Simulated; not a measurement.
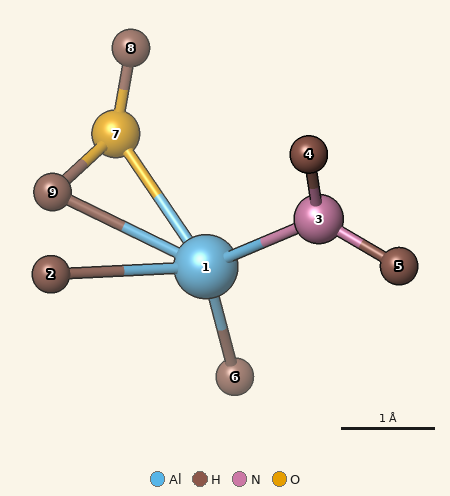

Figure 1. The structure as given in the input (ball-and-stick view, seen at a tilt; atoms are numbered from 1 in the order of the input). Sticks mark near contacts. Bond lengths as drawn: Al–H 1.57 to 1.84 Å, Al–N 1.78 Å, Al–O 1.89 Å, H–N 1.02 Å and H–O 0.97 to 1.22 Å.

# AlNH₆O: molecular dynamics (part 1 of 3)

AlNH₆O, computed with RKS B3LYP-D4/def2-SVP.

It belongs to a series of runs on one base structure; here: dynamics from the highest image of the converged band. Figures and captions count atoms from 1; the log counts them from 0 in places.

**Log**
```
Engine: dft, aarch64-unknown-linux-gnu
Functional definition: B3LYP
  parameter a0 = 0.2
  parameter ax = 0.72
  parameter ac = 0.81
  exchange = (1 - a0 - ax)*slater_x + ax*b88_x + a0*exact_x
  correlation = (1 - ac)*vwn_rpa_c + ac*lyp_c
799 factors; integrals over basis functions are off by at most 4.7e-4 eV
mean field evaluation 1: about -10217.9099 eV, gradient 7.3e1 eV
mean field evaluation 2: about -10193.7470 eV, gradient 1.2e2 eV
mean field evaluation 4: about -10228.0612 eV, gradient 4.9e0 eV
mean field evaluation 8: about -10228.1161 eV, gradient 2.1e-1 eV
mean field -10228.11617925 eV, -375.8763367214 hartree, gradient 3.0e-5 eV, S^2 0.000000; 0 other end points of the search recorded, 0 dependent functions left out
the calculation of the forces begins
reference -10228.11642842 eV, -375.8763458783 hartree; 17, 17 occupied and 59, 59 virtual orbitals, 799 factors
md step     0: t =     0.00 fs  T =   300.0 K  F+E_penalty+E_count = -10228.31074678 eV  E_kin = 0.271446 eV  conserved = -10228.03930078 eV  (24 SCF iters)
these checks for a lower state are left out or cut short: starts, cluster_reference, orbital_swaps, neighbouring_geometries, increment
799 factors; integrals over basis functions are off by at most 4.7e-4 eV
mean field evaluation 16: about -10228.0952 eV, gradient 1.2e0 eV
mean field -10228.10740297 eV, -375.8760141989 hartree, gradient 3.8e-5 eV, S^2 0.000000; 0 other end points of the search recorded, 0 dependent functions left out
the calculation of the forces begins
reference -10228.10765250 eV, -375.8760233689 hartree; 17, 17 occupied and 59, 59 virtual orbitals, 799 factors
md step     1: t =     0.50 fs  T =   290.6 K  F+E_penalty+E_count = -10228.30204255 eV  E_kin = 0.262953 eV  conserved = -10228.03908919 eV  (23 SCF iters, 3 dispersion substeps)
[... from here on the SCF iterations and repeated set-up lines of each step are left out, up to the last step ...]
md step     2: t =     1.00 fs  T =   265.6 K  F+E_penalty+E_count = -10228.27893959 eV  E_kin = 0.240329 eV  conserved = -10228.03861106 eV  (24 SCF iters, 3 dispersion substeps)
md step     3: t =     1.50 fs  T =   233.0 K  F+E_penalty+E_count = -10228.24887566 eV  E_kin = 0.210795 eV  conserved = -10228.03808025 eV  (24 SCF iters, 3 dispersion substeps)
md step     4: t =     2.00 fs  T =   201.8 K  F+E_penalty+E_count = -10228.22023631 eV  E_kin = 0.182564 eV  conserved = -10228.03767242 eV  (24 SCF iters, 3 dispersion substeps)
md step     5: t =     2.50 fs  T =   179.1 K  F+E_penalty+E_count = -10228.19952740 eV  E_kin = 0.162035 eV  conserved = -10228.03749223 eV  (24 SCF iters, 3 dispersion substeps)
md step     6: t =     3.00 fs  T =   168.1 K  F+E_penalty+E_count = -10228.18963714 eV  E_kin = 0.152062 eV  conserved = -10228.03757530 eV  (25 SCF iters, 3 dispersion substeps)
md step     7: t =     3.50 fs  T =   167.3 K  F+E_penalty+E_count = -10228.18926248 eV  E_kin = 0.151376 eV  conserved = -10228.03788667 eV  (25 SCF iters, 3 dispersion substeps)
md step     8: t =     4.00 fs  T =   171.5 K  F+E_penalty+E_count = -10228.19350627 eV  E_kin = 0.155187 eV  conserved = -10228.03831899 eV  (25 SCF iters, 3 dispersion substeps)
md step     9: t =     4.50 fs  T =   173.5 K  F+E_penalty+E_count = -10228.19566200 eV  E_kin = 0.156966 eV  conserved = -10228.03869568 eV  (25 SCF iters, 3 dispersion substeps)
md step    10: t =     5.00 fs  T =   167.1 K  F+E_penalty+E_count = -10228.19003975 eV  E_kin = 0.151226 eV  conserved = -10228.03881417 eV  (24 SCF iters, 3 dispersion substeps)
md step    11: t =     5.50 fs  T =   150.9 K  F+E_penalty+E_count = -10228.17507014 eV  E_kin = 0.136518 eV  conserved = -10228.03855171 eV  (24 SCF iters, 3 dispersion substeps)
md step    12: t =     6.00 fs  T =   129.3 K  F+E_penalty+E_count = -10228.15503290 eV  E_kin = 0.117038 eV  conserved = -10228.03799483 eV  (25 SCF iters, 3 dispersion substeps)
md step    13: t =     6.50 fs  T =   111.7 K  F+E_penalty+E_count = -10228.13853782 eV  E_kin = 0.101069 eV  conserved = -10228.03746845 eV  (25 SCF iters, 3 dispersion substeps)
md step    14: t =     7.00 fs  T =   106.4 K  F+E_penalty+E_count = -10228.13356432 eV  E_kin = 0.096228 eV  conserved = -10228.03733652 eV  (25 SCF iters, 3 dispersion substeps)
md step    15: t =     7.50 fs  T =   115.3 K  F+E_penalty+E_count = -10228.14206313 eV  E_kin = 0.104361 eV  conserved = -10228.03770180 eV  (23 SCF iters, 3 dispersion substeps)
md step    16: t =     8.00 fs  T =   132.8 K  F+E_penalty+E_count = -10228.15843477 eV  E_kin = 0.120120 eV  conserved = -10228.03831432 eV  (23 SCF iters, 3 dispersion substeps)
md step    17: t =     8.50 fs  T =   148.5 K  F+E_penalty+E_count = -10228.17319875 eV  E_kin = 0.134409 eV  conserved = -10228.03879016 eV  (23 SCF iters, 3 dispersion substeps)
md step    18: t =     9.00 fs  T =   154.6 K  F+E_penalty+E_count = -10228.17875010 eV  E_kin = 0.139856 eV  conserved = -10228.03889389 eV  (23 SCF iters, 3 dispersion substeps)
md step    19: t =     9.50 fs  T =   148.6 K  F+E_penalty+E_count = -10228.17308040 eV  E_kin = 0.134449 eV  conserved = -10228.03863105 eV  (25 SCF iters, 3 dispersion substeps)
md step    20: t =    10.00 fs  T =   134.6 K  F+E_penalty+E_count = -10228.15990892 eV  E_kin = 0.121745 eV  conserved = -10228.03816364 eV  (24 SCF iters, 3 dispersion substeps)
md step    21: t =    10.50 fs  T =   120.0 K  F+E_penalty+E_count = -10228.14631018 eV  E_kin = 0.108622 eV  conserved = -10228.03768782 eV  (24 SCF iters, 3 dispersion substeps)
md step    22: t =    11.00 fs  T =   113.1 K  F+E_penalty+E_count = -10228.13965980 eV  E_kin = 0.102301 eV  conserved = -10228.03735852 eV  (25 SCF iters, 3 dispersion substeps)
md step    23: t =    11.50 fs  T =   119.2 K  F+E_penalty+E_count = -10228.14513249 eV  E_kin = 0.107868 eV  conserved = -10228.03726414 eV  (24 SCF iters, 3 dispersion substeps)
md step    24: t =    12.00 fs  T =   140.2 K  F+E_penalty+E_count = -10228.16423648 eV  E_kin = 0.126811 eV  conserved = -10228.03742550 eV  (24 SCF iters, 3 dispersion substeps)
md step    25: t =    12.50 fs  T =   173.2 K  F+E_penalty+E_count = -10228.19446960 eV  E_kin = 0.156674 eV  conserved = -10228.03779590 eV  (24 SCF iters, 3 dispersion substeps)
md step    26: t =    13.00 fs  T =   212.0 K  F+E_penalty+E_count = -10228.23010542 eV  E_kin = 0.191846 eV  conserved = -10228.03825900 eV  (24 SCF iters, 3 dispersion substeps)
md step    27: t =    13.50 fs  T =   249.2 K  F+E_penalty+E_count = -10228.26410580 eV  E_kin = 0.225469 eV  conserved = -10228.03863725 eV  (24 SCF iters, 3 dispersion substeps)
md step    28: t =    14.00 fs  T =   278.7 K  F+E_penalty+E_count = -10228.29093120 eV  E_kin = 0.252188 eV  conserved = -10228.03874343 eV  (24 SCF iters, 3 dispersion substeps)
md step    29: t =    14.50 fs  T =   299.4 K  F+E_penalty+E_count = -10228.30937140 eV  E_kin = 0.270883 eV  conserved = -10228.03848859 eV  (24 SCF iters, 3 dispersion substeps)
md step    30: t =    15.00 fs  T =   315.8 K  F+E_penalty+E_count = -10228.32372747 eV  E_kin = 0.285729 eV  conserved = -10228.03799804 eV  (24 SCF iters, 3 dispersion substeps)
md step    31: t =    15.50 fs  T =   336.1 K  F+E_penalty+E_count = -10228.34173935 eV  E_kin = 0.304142 eV  conserved = -10228.03759783 eV  (24 SCF iters, 3 dispersion substeps)
md step    32: t =    16.00 fs  T =   367.0 K  F+E_penalty+E_count = -10228.36963444 eV  E_kin = 0.332036 eV  conserved = -10228.03759873 eV  (24 SCF iters, 3 dispersion substeps)
md step    33: t =    16.50 fs  T =   408.4 K  F+E_penalty+E_count = -10228.40752603 eV  E_kin = 0.369488 eV  conserved = -10228.03803843 eV  (24 SCF iters, 3 dispersion substeps)
md step    34: t =    17.00 fs  T =   453.3 K  F+E_penalty+E_count = -10228.44884670 eV  E_kin = 0.410193 eV  conserved = -10228.03865410 eV  (23 SCF iters, 3 dispersion substeps)
md step    35: t =    17.50 fs  T =   491.9 K  F+E_penalty+E_count = -10228.48421932 eV  E_kin = 0.445113 eV  conserved = -10228.03910598 eV  (24 SCF iters, 3 dispersion substeps)
md step    36: t =    18.00 fs  T =   516.5 K  F+E_penalty+E_count = -10228.50658742 eV  E_kin = 0.467381 eV  conserved = -10228.03920691 eV  (24 SCF iters, 3 dispersion substeps)
md step    37: t =    18.50 fs  T =   525.2 K  F+E_penalty+E_count = -10228.51420628 eV  E_kin = 0.475229 eV  conserved = -10228.03897744 eV  (24 SCF iters, 3 dispersion substeps)
md step    38: t =    19.00 fs  T =   521.6 K  F+E_penalty+E_count = -10228.51050171 eV  E_kin = 0.471936 eV  conserved = -10228.03856557 eV  (24 SCF iters, 3 dispersion substeps)
md step    39: t =    19.50 fs  T =   512.5 K  F+E_penalty+E_count = -10228.50187557 eV  E_kin = 0.463732 eV  conserved = -10228.03814322 eV  (24 SCF iters, 3 dispersion substeps)
md step    40: t =    20.00 fs  T =   505.3 K  F+E_penalty+E_count = -10228.49501743 eV  E_kin = 0.457174 eV  conserved = -10228.03784322 eV  (24 SCF iters, 3 dispersion substeps)
md step    41: t =    20.50 fs  T =   505.1 K  F+E_penalty+E_count = -10228.49475395 eV  E_kin = 0.457015 eV  conserved = -10228.03773898 eV  (24 SCF iters, 3 dispersion substeps)
md step    42: t =    21.00 fs  T =   513.9 K  F+E_penalty+E_count = -10228.50282960 eV  E_kin = 0.464985 eV  conserved = -10228.03784472 eV  (24 SCF iters, 3 dispersion substeps)
md step    43: t =    21.50 fs  T =   530.0 K  F+E_penalty+E_count = -10228.51767093 eV  E_kin = 0.479554 eV  conserved = -10228.03811671 eV  (24 SCF iters, 3 dispersion substeps)
md step    44: t =    22.00 fs  T =   548.9 K  F+E_penalty+E_count = -10228.53512629 eV  E_kin = 0.496675 eV  conserved = -10228.03845083 eV  (24 SCF iters, 3 dispersion substeps)
md step    45: t =    22.50 fs  T =   565.3 K  F+E_penalty+E_count = -10228.55017280 eV  E_kin = 0.511480 eV  conserved = -10228.03869247 eV  (24 SCF iters, 3 dispersion substeps)
md step    46: t =    23.00 fs  T =   575.4 K  F+E_penalty+E_count = -10228.55934900 eV  E_kin = 0.520660 eV  conserved = -10228.03868856 eV  (24 SCF iters, 3 dispersion substeps)
md step    47: t =    23.50 fs  T =   579.8 K  F+E_penalty+E_count = -10228.56303684 eV  E_kin = 0.524646 eV  conserved = -10228.03839060 eV  (23 SCF iters, 3 dispersion substeps)
md step    48: t =    24.00 fs  T =   583.6 K  F+E_penalty+E_count = -10228.56602822 eV  E_kin = 0.528079 eV  conserved = -10228.03794900 eV  (23 SCF iters, 3 dispersion substeps)
md step    49: t =    24.50 fs  T =   594.0 K  F+E_penalty+E_count = -10228.57511335 eV  E_kin = 0.537447 eV  conserved = -10228.03766621 eV  (24 SCF iters, 3 dispersion substeps)
md step    50: t =    25.00 fs  T =   615.3 K  F+E_penalty+E_count = -10228.59452359 eV  E_kin = 0.556746 eV  conserved = -10228.03777804 eV  (23 SCF iters, 3 dispersion substeps)
md step    51: t =    25.50 fs  T =   645.7 K  F+E_penalty+E_count = -10228.62246166 eV  E_kin = 0.584213 eV  conserved = -10228.03824858 eV  (24 SCF iters, 3 dispersion substeps)
md step    52: t =    26.00 fs  T =   677.3 K  F+E_penalty+E_count = -10228.65163658 eV  E_kin = 0.612834 eV  conserved = -10228.03880263 eV  (23 SCF iters, 3 dispersion substeps)
md step    53: t =    26.50 fs  T =   700.9 K  F+E_penalty+E_count = -10228.67335507 eV  E_kin = 0.634207 eV  conserved = -10228.03914846 eV  (24 SCF iters, 3 dispersion substeps)
md step    54: t =    27.00 fs  T =   710.5 K  F+E_penalty+E_count = -10228.68198598 eV  E_kin = 0.642832 eV  conserved = -10228.03915423 eV  (23 SCF iters, 3 dispersion substeps)
md step    55: t =    27.50 fs  T =   705.4 K  F+E_penalty+E_count = -10228.67711069 eV  E_kin = 0.638241 eV  conserved = -10228.03886971 eV  (24 SCF iters, 3 dispersion substeps)
md step    56: t =    28.00 fs  T =   690.1 K  F+E_penalty+E_count = -10228.66290595 eV  E_kin = 0.624461 eV  conserved = -10228.03844467 eV  (24 SCF iters, 3 dispersion substeps)
md step    57: t =    28.50 fs  T =   671.8 K  F+E_penalty+E_count = -10228.64588880 eV  E_kin = 0.607848 eV  conserved = -10228.03804079 eV  (24 SCF iters, 3 dispersion substeps)
md step    58: t =    29.00 fs  T =   657.1 K  F+E_penalty+E_count = -10228.63237910 eV  E_kin = 0.594601 eV  conserved = -10228.03777842 eV  (24 SCF iters, 3 dispersion substeps)
md step    59: t =    29.50 fs  T =   650.8 K  F+E_penalty+E_count = -10228.62654992 eV  E_kin = 0.588831 eV  conserved = -10228.03771934 eV  (24 SCF iters, 3 dispersion substeps)
md step    60: t =    30.00 fs  T =   653.8 K  F+E_penalty+E_count = -10228.62940381 eV  E_kin = 0.591539 eV  conserved = -10228.03786526 eV  (24 SCF iters, 3 dispersion substeps)
md step    61: t =    30.50 fs  T =   663.8 K  F+E_penalty+E_count = -10228.63874805 eV  E_kin = 0.600593 eV  conserved = -10228.03815516 eV  (24 SCF iters, 3 dispersion substeps)
md step    62: t =    31.00 fs  T =   676.1 K  F+E_penalty+E_count = -10228.65020012 eV  E_kin = 0.611736 eV  conserved = -10228.03846444 eV  (24 SCF iters, 3 dispersion substeps)
md step    63: t =    31.50 fs  T =   685.8 K  F+E_penalty+E_count = -10228.65917259 eV  E_kin = 0.620541 eV  conserved = -10228.03863117 eV  (22 SCF iters, 3 dispersion substeps)
md step    64: t =    32.00 fs  T =   690.6 K  F+E_penalty+E_count = -10228.66335691 eV  E_kin = 0.624824 eV  conserved = -10228.03853299 eV  (23 SCF iters, 3 dispersion substeps)
md step    65: t =    32.50 fs  T =   692.2 K  F+E_penalty+E_count = -10228.66447115 eV  E_kin = 0.626272 eV  conserved = -10228.03819888 eV  (24 SCF iters, 3 dispersion substeps)
md step    66: t =    33.00 fs  T =   696.1 K  F+E_penalty+E_count = -10228.66766508 eV  E_kin = 0.629818 eV  conserved = -10228.03784734 eV  (24 SCF iters, 3 dispersion substeps)
md step    67: t =    33.50 fs  T =   707.8 K  F+E_penalty+E_count = -10228.67817812 eV  E_kin = 0.640432 eV  conserved = -10228.03774569 eV  (24 SCF iters, 3 dispersion substeps)
md step    68: t =    34.00 fs  T =   728.8 K  F+E_penalty+E_count = -10228.69738791 eV  E_kin = 0.659406 eV  conserved = -10228.03798186 eV  (24 SCF iters, 3 dispersion substeps)
md step    69: t =    34.50 fs  T =   755.0 K  F+E_penalty+E_count = -10228.72150847 eV  E_kin = 0.683110 eV  conserved = -10228.03839885 eV  (24 SCF iters, 3 dispersion substeps)
md step    70: t =    35.00 fs  T =   779.3 K  F+E_penalty+E_count = -10228.74388479 eV  E_kin = 0.705127 eV  conserved = -10228.03875730 eV  (23 SCF iters, 3 dispersion substeps)
md step    71: t =    35.50 fs  T =   795.4 K  F+E_penalty+E_count = -10228.75862049 eV  E_kin = 0.719704 eV  conserved = -10228.03891684 eV  (23 SCF iters, 3 dispersion substeps)
md step    72: t =    36.00 fs  T =   800.2 K  F+E_penalty+E_count = -10228.76287189 eV  E_kin = 0.723999 eV  conserved = -10228.03887320 eV  (24 SCF iters, 3 dispersion substeps)
md step    73: t =    36.50 fs  T =   794.0 K  F+E_penalty+E_count = -10228.75709318 eV  E_kin = 0.718396 eV  conserved = -10228.03869698 eV  (24 SCF iters, 3 dispersion substeps)
md step    74: t =    37.00 fs  T =   779.8 K  F+E_penalty+E_count = -10228.74402866 eV  E_kin = 0.705557 eV  conserved = -10228.03847188 eV  (24 SCF iters, 3 dispersion substeps)
md step    75: t =    37.50 fs  T =   761.6 K  F+E_penalty+E_count = -10228.72737177 eV  E_kin = 0.689100 eV  conserved = -10228.03827176 eV  (23 SCF iters, 3 dispersion substeps)
md step    76: t =    38.00 fs  T =   743.1 K  F+E_penalty+E_count = -10228.71053202 eV  E_kin = 0.672379 eV  conserved = -10228.03815339 eV  (23 SCF iters, 3 dispersion substeps)
md step    77: t =    38.50 fs  T =   726.7 K  F+E_penalty+E_count = -10228.69567135 eV  E_kin = 0.657522 eV  conserved = -10228.03814894 eV  (23 SCF iters, 3 dispersion substeps)
md step    78: t =    39.00 fs  T =   712.8 K  F+E_penalty+E_count = -10228.68316999 eV  E_kin = 0.644920 eV  conserved = -10228.03824979 eV  (23 SCF iters, 3 dispersion substeps)
md step    79: t =    39.50 fs  T =   700.0 K  F+E_penalty+E_count = -10228.67177283 eV  E_kin = 0.633381 eV  conserved = -10228.03839141 eV  (22 SCF iters, 3 dispersion substeps)
md step    80: t =    40.00 fs  T =   686.5 K  F+E_penalty+E_count = -10228.65959659 eV  E_kin = 0.621130 eV  conserved = -10228.03846615 eV  (24 SCF iters, 3 dispersion substeps)
md step    81: t =    40.50 fs  T =   671.3 K  F+E_penalty+E_count = -10228.64576657 eV  E_kin = 0.607390 eV  conserved = -10228.03837648 eV  (24 SCF iters, 3 dispersion substeps)
md step    82: t =    41.00 fs  T =   656.1 K  F+E_penalty+E_count = -10228.63180752 eV  E_kin = 0.593680 eV  conserved = -10228.03812710 eV  (24 SCF iters, 3 dispersion substeps)
md step    83: t =    41.50 fs  T =   645.0 K  F+E_penalty+E_count = -10228.62147186 eV  E_kin = 0.583602 eV  conserved = -10228.03786985 eV  (24 SCF iters, 3 dispersion substeps)
md step    84: t =    42.00 fs  T =   641.7 K  F+E_penalty+E_count = -10228.61842386 eV  E_kin = 0.580607 eV  conserved = -10228.03781692 eV  (23 SCF iters, 3 dispersion substeps)
md step    85: t =    42.50 fs  T =   646.7 K  F+E_penalty+E_count = -10228.62316214 eV  E_kin = 0.585114 eV  conserved = -10228.03804838 eV  (27 SCF iters, 3 dispersion substeps)
md step    86: t =    43.00 fs  T =   655.9 K  F+E_penalty+E_count = -10228.63191265 eV  E_kin = 0.593488 eV  conserved = -10228.03842440 eV  (26 SCF iters, 3 dispersion substeps)
md step    87: t =    43.50 fs  T =   663.1 K  F+E_penalty+E_count = -10228.63869778 eV  E_kin = 0.599980 eV  conserved = -10228.03871787 eV  (27 SCF iters, 3 dispersion substeps)
md step    88: t =    44.00 fs  T =   663.0 K  F+E_penalty+E_count = -10228.63871751 eV  E_kin = 0.599911 eV  conserved = -10228.03880618 eV  (27 SCF iters, 3 dispersion substeps)
md step    89: t =    44.50 fs  T =   653.8 K  F+E_penalty+E_count = -10228.63027717 eV  E_kin = 0.591554 eV  conserved = -10228.03872282 eV  (27 SCF iters, 3 dispersion substeps)
md step    90: t =    45.00 fs  T =   636.5 K  F+E_penalty+E_count = -10228.61444192 eV  E_kin = 0.575877 eV  conserved = -10228.03856455 eV  (27 SCF iters, 3 dispersion substeps)
md step    91: t =    45.50 fs  T =   613.6 K  F+E_penalty+E_count = -10228.59363647 eV  E_kin = 0.555237 eV  conserved = -10228.03839950 eV  (27 SCF iters, 3 dispersion substeps)
md step    92: t =    46.00 fs  T =   588.3 K  F+E_penalty+E_count = -10228.57054129 eV  E_kin = 0.532290 eV  conserved = -10228.03825139 eV  (27 SCF iters, 3 dispersion substeps)
md step    93: t =    46.50 fs  T =   563.1 K  F+E_penalty+E_count = -10228.54760924 eV  E_kin = 0.509477 eV  conserved = -10228.03813212 eV  (27 SCF iters, 3 dispersion substeps)
md step    94: t =    47.00 fs  T =   540.1 K  F+E_penalty+E_count = -10228.52679231 eV  E_kin = 0.488725 eV  conserved = -10228.03806682 eV  (27 SCF iters, 3 dispersion substeps)
md step    95: t =    47.50 fs  T =   520.6 K  F+E_penalty+E_count = -10228.50914734 eV  E_kin = 0.471067 eV  conserved = -10228.03808057 eV  (27 SCF iters, 3 dispersion substeps)
md step    96: t =    48.00 fs  T =   504.3 K  F+E_penalty+E_count = -10228.49449648 eV  E_kin = 0.456333 eV  conserved = -10228.03816353 eV  (27 SCF iters, 3 dispersion substeps)
md step    97: t =    48.50 fs  T =   490.0 K  F+E_penalty+E_count = -10228.48162345 eV  E_kin = 0.443371 eV  conserved = -10228.03825232 eV  (27 SCF iters, 3 dispersion substeps)
md step    98: t =    49.00 fs  T =   476.4 K  F+E_penalty+E_count = -10228.46926685 eV  E_kin = 0.431015 eV  conserved = -10228.03825169 eV  (27 SCF iters, 3 dispersion substeps)
md step    99: t =    49.50 fs  T =   463.5 K  F+E_penalty+E_count = -10228.45751544 eV  E_kin = 0.419404 eV  conserved = -10228.03811124 eV  (26 SCF iters, 3 dispersion substeps)
md step   100: t =    50.00 fs  T =   453.8 K  F+E_penalty+E_count = -10228.44847171 eV  E_kin = 0.410567 eV  conserved = -10228.03790436 eV  (26 SCF iters, 3 dispersion substeps)
md step   101: t =    50.50 fs  T =   450.1 K  F+E_penalty+E_count = -10228.44509829 eV  E_kin = 0.407289 eV  conserved = -10228.03780963 eV  (24 SCF iters, 3 dispersion substeps)
md step   102: t =    51.00 fs  T =   453.9 K  F+E_penalty+E_count = -10228.44862392 eV  E_kin = 0.410671 eV  conserved = -10228.03795268 eV  (27 SCF iters, 3 dispersion substeps)
md step   103: t =    51.50 fs  T =   462.6 K  F+E_penalty+E_count = -10228.45679066 eV  E_kin = 0.418535 eV  conserved = -10228.03825529 eV  (27 SCF iters, 3 dispersion substeps)
md step   104: t =    52.00 fs  T =   471.4 K  F+E_penalty+E_count = -10228.46502067 eV  E_kin = 0.426529 eV  conserved = -10228.03849137 eV  (27 SCF iters, 3 dispersion substeps)
md step   105: t =    52.50 fs  T =   476.5 K  F+E_penalty+E_count = -10228.46967469 eV  E_kin = 0.431165 eV  conserved = -10228.03850979 eV  (27 SCF iters, 3 dispersion substeps)
md step   106: t =    53.00 fs  T =   477.3 K  F+E_penalty+E_count = -10228.47027473 eV  E_kin = 0.431908 eV  conserved = -10228.03836657 eV  (24 SCF iters, 3 dispersion substeps)
md step   107: t =    53.50 fs  T =   475.8 K  F+E_penalty+E_count = -10228.46878400 eV  E_kin = 0.430547 eV  conserved = -10228.03823667 eV  (24 SCF iters, 3 dispersion substeps)
```

The B3LYP-D4/def2-SVP dynamics run behind this (9 atoms in its input) took 8 min (wall time) on one thread of Arm Neoverse V1, with a peak memory of 0.13 GiB. The command was `dft run input.yaml --threads 1 --pin off --max-ram 2048MiB --backend cpu --events-out ev --progress --plain --runs-dir out`. The host was shared, so the time is rough. The program was a development build.
